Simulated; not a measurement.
# Which metal contacts 2H-WSSe? The Schottky-Mott estimate

If a metal and one layer of 2H-WSSe lined up by their vacuum levels alone, the barrier for electrons would be the work function less the affinity, and that for holes the ionisation energy less the work function. What does that give for common contact metals?

**Method.** Plane waves with PAW datasets (the program's set soft_2), PBE. Layers: cell and atoms relaxed with a dispersion term, band edges read against the vacuum level. Here the gap is 1.79 eV, the ionisation energy 5.02 eV and the affinity 3.23 eV, on the Se face, which meets the metal (the other face differs by +0.74 eV). Metals: relaxed slabs of 7 layers at the tabulated experimental lattice constant, Fermi-Dirac smearing of 0.1 eV, Ni with spin. Labels allow 0.1 eV either way.

Results:

| metal | work function (eV) | barrier for electrons (eV) | barrier for holes (eV) | by the rule |
| --- | --- | --- | --- | --- |
| Sc(0001) | 3.59 | 0.36 | 1.43 | favours electrons |
| Al(111) | 4.03 | 0.80 | 0.99 | mid-gap |
| Hf(0001) | 4.33 | 1.10 | 0.69 | favours holes |
| Ti(0001) | 4.37 | 1.14 | 0.65 | favours holes |
| Ag(111) | 4.49 | 1.26 | 0.53 | favours holes |
| Mo(110) | 4.56 | 1.33 | 0.46 | favours holes |
| Cu(111) | 4.82 | 1.59 | 0.20 | favours holes |
| W(110) | 4.84 | 1.61 | 0.18 | favours holes |
| Ru(0001) | 5.01 | 1.78 | 0.01 | at the valence edge |
| Ni(111) | 5.06 | 1.83 | −0.04 | at the valence edge |
| Pd(111) | 5.24 | 2.01 | −0.22 | no barrier for holes |
| Au(111) | 5.27 | 2.04 | −0.25 | no barrier for holes |
| Pt(111) | 5.71 | 2.48 | −0.69 | no barrier for holes |

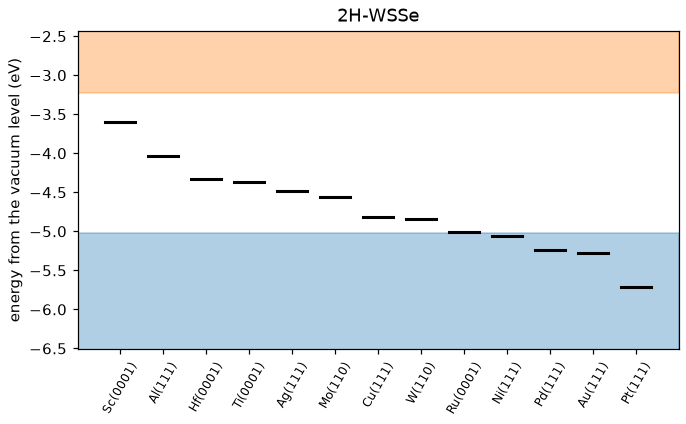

Fermi levels of the metals (black) against the layer's valence band (blue) and conduction band (orange).

**Reading.** By the rule the Fermi level lies over the conduction edge for 0, inside the gap for 9 and under the valence edge for 4 of the 13 metals. The middle of the gap lies 4.12 eV under the vacuum level: metals with a smaller work function favour electrons, those with a larger one holes. Worked for Cu(111): 4.82 − 3.23 = 1.59 eV and 5.02 − 4.82 = 0.20 eV, which add up to the gap, 1.79 eV.

What the numbers leave out: This is the limit without any interaction. A real contact lowers the metal's work function by compressing its electron tail, moves charge and can pin the Fermi level, so barriers at bonded contacts depend far less on the metal; van der Waals contacts come nearer to the rule. The layer is built from a prototype, and its stability was not tested. PBE gaps usually lie under quasiparticle gaps, which makes the two barriers together too small, and a missing barrier can be an artefact of that. Spin-orbit coupling is left out; in such layers it splits the valence bands and can move the edges by a tenth of an eV or more. The table is a selection: not every member that was run is listed.

Measured cost of this study's runs, whether or not they are used above, on shared hosts:

| run | level | formula | atoms | k-mesh | cutoff | hardware | runs | wall time |
| --- | --- | --- | --- | --- | --- | --- | --- | --- |
| cell relaxation | PBE-D4 | WSeS | 3 | 12×12×1 | 420 eV | 2 threads of Intel Xeon 6975P-C (Granite Rapids) | 1 | 30 s |
| SCF, bands and DOS | PBE-D4 | WSeS | 3 | 18×18×1 | 420 eV | 2 threads of Intel Xeon 6975P-C (Granite Rapids) | 2 | 21 s each |
| SCF and bands | PBE-D4 | WSeS | 3 | 18×18×1 | 420 eV | 2 threads of Intel Xeon 6975P-C (Granite Rapids) | 4 | 11 to 12 s each |
| relaxation of atoms | PBE-D4 | WSeS | 3 | 12×12×1 | 420 eV | 2 threads of Intel Xeon 6975P-C (Granite Rapids) | 2 | 9.1 to 9.2 s each |
| SCF | PBE | Sc | 7 | 14×14×1 | 420 eV to 1350 eV | 2 threads of Intel Xeon 6975P-C (Granite Rapids) | 3 | 40 s to 3.2 min each |
| SCF | LDA | Sc | 7 | 14×14×1 | 420 eV to 1061.2 eV | 2 threads of Intel Xeon 6975P-C (Granite Rapids) | 2 | 42 s to 3.1 min each |
| SCF | PBEsol | Sc | 7 | 14×14×1 | 420 eV | 2 threads of Intel Xeon 6975P-C (Granite Rapids) | 1 | 42 s |
| SCF | RPBE | Sc | 7 | 14×14×1 | 420 eV | 2 threads of Intel Xeon 6975P-C (Granite Rapids) | 1 | 43 s |
| SCF | r2SCAN | Sc | 7 | 14×14×1 | 500 eV | 2 threads of Intel Xeon 6975P-C (Granite Rapids) | 1 | 67 s |
| relaxation of atoms | PBE | Sc | 7 | 14×14×1 | 420 eV | 2 threads of Intel Xeon 6975P-C (Granite Rapids) | 1 | 50 s |
| SCF | PBE | Al | 7 | 16×16×1 | 420 eV to 570 eV | 2 threads of Arm Neoverse V2 | 3 | 8.6 to 12 s each |
| SCF | LDA | Al | 7 | 16×16×1 | 420 eV to 598.7 eV | 2 threads of Arm Neoverse V2 | 2 | 8.1 to 12 s each |
| SCF | PBEsol | Al | 7 | 16×16×1 | 420 eV | 2 threads of Arm Neoverse V2 | 1 | 7.6 s |
| SCF | RPBE | Al | 7 | 16×16×1 | 420 eV | 2 threads of Arm Neoverse V2 | 1 | 7.6 s |
| SCF | r2SCAN | Al | 7 | 16×16×1 | 500 eV | 2 threads of Arm Neoverse V2 | 1 | 16 s |
| relaxation of atoms | PBE | Al | 7 | 16×16×1 | 420 eV | 2 threads of Arm Neoverse V2 | 1 | 13 s |
| SCF | PBE | Hf | 7 | 15×15×1 | 420 eV to 1230 eV | 4 threads of Intel Xeon 6975P-C (Granite Rapids) | 3 | 51 s to 2.9 min each |
| SCF | LDA | Hf | 7 | 15×15×1 | 420 eV to 789.1 eV | 4 threads of Intel Xeon 6975P-C (Granite Rapids) | 2 | 45 to 48 s each |
| SCF | PBEsol | Hf | 7 | 15×15×1 | 420 eV | 4 threads of Intel Xeon 6975P-C (Granite Rapids) | 1 | 49 s |
| SCF | RPBE | Hf | 7 | 15×15×1 | 420 eV | 4 threads of Intel Xeon 6975P-C (Granite Rapids) | 1 | 49 s |
| SCF | r2SCAN | Hf | 7 | 15×15×1 | 500 eV | 4 threads of Intel Xeon 6975P-C (Granite Rapids) | 1 | 85 s |
| relaxation of atoms | PBE | Hf | 7 | 15×15×1 | 420 eV | 4 threads of Intel Xeon 6975P-C (Granite Rapids) | 1 | 2.8 min |
| SCF | PBE, spin-orbit | Hf | 7 | 15×15×1 | 420 eV | 4 threads of Intel Xeon 6975P-C (Granite Rapids) | 1 | 5.3 min |
| SCF | PBE | Ti | 7 | 16×16×1 | 420 eV to 1230 eV | 2 threads of Arm Neoverse N1 | 3 | 63 s to 7.6 min each |
| SCF | LDA | Ti | 7 | 16×16×1 | 420 eV to 1142.9 eV | 2 threads of Arm Neoverse N1 | 2 | 63 s to 6.5 min each |
| SCF | PBEsol | Ti | 7 | 16×16×1 | 420 eV | 2 threads of Arm Neoverse N1 | 1 | 62 s |
| SCF | RPBE | Ti | 7 | 16×16×1 | 420 eV | 2 threads of Arm Neoverse N1 | 1 | 60 s |
| SCF | r2SCAN | Ti | 7 | 16×16×1 | 500 eV | 2 threads of Arm Neoverse N1 | 1 | 2.1 min |
| relaxation of atoms | PBE | Ti | 7 | 16×16×1 | 420 eV | 2 threads of Arm Neoverse N1 | 1 | 3.1 min |
| SCF | PBE | various | 7 | 16×16×1 to 18×18×1 | 420 eV to 1800 eV | 4 threads of Arm Neoverse N1 | 24 | 37 s to 23 min each |
| SCF | LDA | various | 7 | 16×16×1 to 18×18×1 | 420 eV to 1251.7 eV | 4 threads of Arm Neoverse N1 | 16 | 36 s to 5.9 min each |
| SCF | PBEsol | various | 7 | 16×16×1 to 18×18×1 | 420 eV | 4 threads of Arm Neoverse N1 | 8 | 37 s to 1.7 min each |
| SCF | RPBE | various | 7 | 16×16×1 to 18×18×1 | 420 eV | 4 threads of Arm Neoverse N1 | 8 | 36 s to 1.7 min each |
| SCF | r2SCAN | various | 7 | 16×16×1 to 18×18×1 | 500 eV | 4 threads of Arm Neoverse N1 | 8 | 73 s to 3.1 min each |
| relaxation of atoms | PBE | various | 7 | 16×16×1 to 18×18×1 | 420 eV | 4 threads of Arm Neoverse N1 | 8 | 82 s to 4.4 min each |
| SCF | PBE, spin-orbit | various | 7 | 16×16×1 to 17×17×1 | 420 eV | 4 threads of Arm Neoverse N1 | 7 | 4.8 to 13 min each |
| SCF | PBE, spin-polarised | Ni | 7 | 19×19×1 | 420 eV to 1400 eV | 4 threads of Arm Neoverse N1 | 2 | 2.9 to 15 min each |
| SCF | LDA, spin-polarised | Ni | 7 | 19×19×1 | 420 eV to 1333.4 eV | 4 threads of Arm Neoverse N1 | 2 | 3.7 to 14 min each |
| SCF | PBEsol, spin-polarised | Ni | 7 | 19×19×1 | 420 eV | 4 threads of Arm Neoverse N1 | 1 | 2.9 min |
| SCF | RPBE, spin-polarised | Ni | 7 | 19×19×1 | 420 eV | 4 threads of Arm Neoverse N1 | 1 | 2.8 min |
| SCF | r2SCAN, spin-polarised | Ni | 7 | 19×19×1 | 500 eV | 4 threads of Arm Neoverse N1 | 1 | 34 min |
| relaxation of atoms | PBE, spin-polarised | Ni | 7 | 19×19×1 | 420 eV | 4 threads of Arm Neoverse N1 | 1 | 4.9 min |
